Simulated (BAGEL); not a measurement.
# ROHF/def2-SVPD (density fitting with qzvpp-jkfit) run of BH2SO2 (SMILES OB(O)[S])

Aim: the energy change on altering one bond length of BH2SO2 at ROHF/def2-SVPD (density fitting with qzvpp-jkfit), from 2 runs. 

Program for the calculation: BAGEL 1.2.2.

### 1 The system as given

BH2SO2 has 6 atoms, charge 0, and is taken as a doublet. SMILES: `OB(O)[S]`. The coordinates come from a PBE0-D4/def2-TZVP relaxation. This is one conformer, not always the lowest.

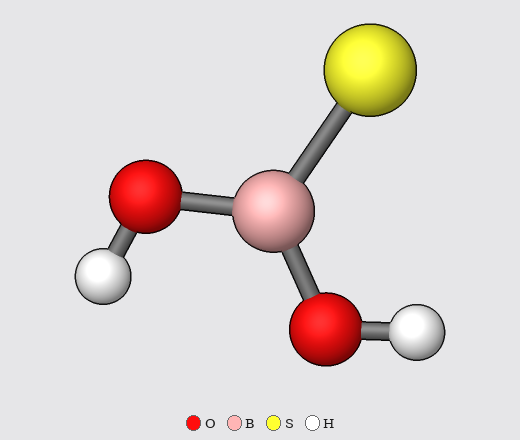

The structure, seen from a chosen angle (oxygen red, boron pink, sulfur yellow, hydrogen white).

### 2 The energy at ROHF/def2-SVPD (density fitting with qzvpp-jkfit)

File hf.json:

```json
{ "bagel": [

{
  "title": "molecule",
  "basis": "def2-svpd.json",
  "df_basis": "qzvpp-jkfit",
  "angstrom": true,
  "geometry": [
    { "atom": "O", "xyz": [    0.166800,    1.048300,   -0.381600 ] },
    { "atom": "B", "xyz": [   -0.131800,   -0.234300,   -0.021200 ] },
    { "atom": "O", "xyz": [    0.605100,   -0.858600,    0.929400 ] },
    { "atom": "S", "xyz": [   -1.507300,   -1.149900,   -0.785000 ] },
    { "atom": "H", "xyz": [   -0.396500,    1.425800,   -1.059600 ] },
    { "atom": "H", "xyz": [    1.306000,   -0.295400,    1.271800 ] }
  ]
},
{ "title": "rohf", "nopen": 1 },
{ "title": "print", "file": "orbitals.molden", "orbitals": true }

]}
```

The basis set def2-SVPD is read from a file made from the Basis Set Exchange's data (not shown).

The run is started by

```
$ BAGEL_NUM_THREADS=1 BAGEL hf.json > hf.out
```

The program printed:

```text
* using 1 threads per process

  ===============================================================
  ===============================================================

  *** Geometry ***

  { "atom" : "O", "xyz" : [      0.315206,      1.981000,     -0.721119 ] },
  { "atom" : "B", "xyz" : [     -0.249066,     -0.442763,     -0.040062 ] },
  { "atom" : "O", "xyz" : [      1.143473,     -1.622519,      1.756311 ] },
  { "atom" : "S", "xyz" : [     -2.848384,     -2.172996,     -1.483435 ] },
  { "atom" : "H", "xyz" : [     -0.749276,      2.694372,     -2.002354 ] },
  { "atom" : "H", "xyz" : [      2.467982,     -0.558225,      2.403354 ] },

  Number of auxiliary basis functions:      393

  Since a DF basis is specified, we compute 2- and 3-index integrals:
    o Being stored without compression. Storage requirement is 0.037 GB

  Number of basis functions:      109
  Number of electrons      :       39

    * METHOD: MOLECULE                             0.17

  *** Open-shell HF ***

  === Nuclear Repulsion ===
   137.8935315826

      * DIIS with orbital gradients will be used.

  === ROHF iteration (def2-svpd.json) ===
      0       -572.66678483          0.04550800           0.12
      1       -572.86088754          0.03364492           0.12
      2       -572.93341584          0.01975163           0.12
      3       -572.98043562          0.00122085           0.12
      4       -572.98073275          0.00026445           0.12
      5       -572.98075042          0.00007275           0.12
      6       -572.98075204          0.00002423           0.12
      7       -572.98075238          0.00001231           0.12
      8       -572.98075243          0.00000429           0.12
      9       -572.98075245          0.00000205           0.11
     10       -572.98075246          0.00000116           0.11
     11       -572.98075246          0.00000060           0.11
     12       -572.98075246          0.00000037           0.11
     13       -572.98075246          0.00000022           0.11
     14       -572.98075246          0.00000012           0.12
     15       -572.98075246          0.00000007           0.12
     16       -572.98075246          0.00000003           0.12
     17       -572.98075246          0.00000001           0.13
     18       -572.98075246          0.00000001           0.12
    * SCF iteration converged.

    * S^2 (ROHF) is 0.7500

    * Permanent dipole moment:
           (   -0.191690,    -0.679292,     0.161310) a.u.

    * METHOD: ROHF                                 2.41

    * METHOD: PRINT                                0.03

  ===============================================================
```

Run time: 2.8 s. Hardware: 1 thread of Arm Neoverse V1, shared host; peak memory 0.12 GiB.

### 3 The distorted shape

File hf.json:

```json
{ "bagel": [

{
  "title": "molecule",
  "basis": "def2-svpd.json",
  "df_basis": "qzvpp-jkfit",
  "angstrom": true,
  "geometry": [
    { "atom": "O", "xyz": [    0.211585,    1.240667,   -0.435654 ] },
    { "atom": "B", "xyz": [   -0.131800,   -0.234300,   -0.021200 ] },
    { "atom": "O", "xyz": [    0.605100,   -0.858600,    0.929400 ] },
    { "atom": "S", "xyz": [   -1.507300,   -1.149900,   -0.785000 ] },
    { "atom": "H", "xyz": [   -0.351715,    1.618167,   -1.113654 ] },
    { "atom": "H", "xyz": [    1.306000,   -0.295400,    1.271800 ] }
  ]
},
{ "title": "rohf", "nopen": 1 },
{ "title": "print", "file": "orbitals.molden", "orbitals": true }

]}
```

The basis set def2-SVPD is read from a file made from the Basis Set Exchange's data (not shown).

The run is started by

```
$ BAGEL_NUM_THREADS=1 BAGEL hf.json > hf.out
```

The program printed:

```text
* using 1 threads per process

  ===============================================================
  ===============================================================

  *** Geometry ***

  { "atom" : "O", "xyz" : [      0.399838,      2.344521,     -0.823267 ] },
  { "atom" : "B", "xyz" : [     -0.249066,     -0.442763,     -0.040062 ] },
  { "atom" : "O", "xyz" : [      1.143473,     -1.622519,      1.756311 ] },
  { "atom" : "S", "xyz" : [     -2.848384,     -2.172996,     -1.483435 ] },
  { "atom" : "H", "xyz" : [     -0.664645,      3.057892,     -2.104501 ] },
  { "atom" : "H", "xyz" : [      2.467982,     -0.558225,      2.403354 ] },

  Number of auxiliary basis functions:      393

  Since a DF basis is specified, we compute 2- and 3-index integrals:
    o Being stored without compression. Storage requirement is 0.037 GB

  Number of basis functions:      109
  Number of electrons      :       39

    * METHOD: MOLECULE                             0.17

  *** Open-shell HF ***

  === Nuclear Repulsion ===
   132.9702127185

      * DIIS with orbital gradients will be used.

  === ROHF iteration (def2-svpd.json) ===
      0       -572.62948112          0.04639277           0.12
      1       -572.81243069          0.03649883           0.12
      2       -572.89100348          0.02295746           0.12
      3       -572.95488209          0.00142174           0.12
      4       -572.95525161          0.00057987           0.12
      5       -572.95530829          0.00011911           0.12
      6       -572.95531251          0.00003670           0.12
      7       -572.95531314          0.00001533           0.12
      8       -572.95531329          0.00000498           0.12
      9       -572.95531332          0.00000280           0.12
     10       -572.95531331          0.00000166           0.12
     11       -572.95531332          0.00000112           0.12
     12       -572.95531332          0.00000071           0.12
     13       -572.95531332          0.00000026           0.12
     14       -572.95531332          0.00000010           0.12
     15       -572.95531332          0.00000004           0.12
     16       -572.95531332          0.00000002           0.12
     17       -572.95531332          0.00000001           0.12
    * SCF iteration converged.

    * S^2 (ROHF) is 0.7500

    * Permanent dipole moment:
           (   -0.090451,    -0.298865,     0.065538) a.u.

    * METHOD: ROHF                                 2.30

    * METHOD: PRINT                                0.03

  ===============================================================
```

Wall time 2.6 s (1 thread of Arm Neoverse V1, shared host); peak memory 0.12 GiB.

### 4 Summary of results

Level: ROHF/def2-SVPD (density fitting with qzvpp-jkfit).

| quantity | value |
| --- | --- |
| first shape: total energy | -572.98075 Eh |
| first shape: dipole moment | 1.84 D |
| first shape: ⟨S²⟩ | 0.750 |
| distorted shape: total energy | -572.95531 Eh |
| distorted shape: dipole moment | 0.81 D |
| distorted shape: ⟨S²⟩ | 0.750 |
| energy change with the O1–B2 bond stretched from 1.365 to 1.570 Å | 0.692 eV |

In words: With the O1–B2 bond stretched from 1.365 to 1.570 Å the energy rises by 0.69 eV (66.8 kJ/mol). The first shape isn't relaxed at this level, so the change isn't measured from a minimum.
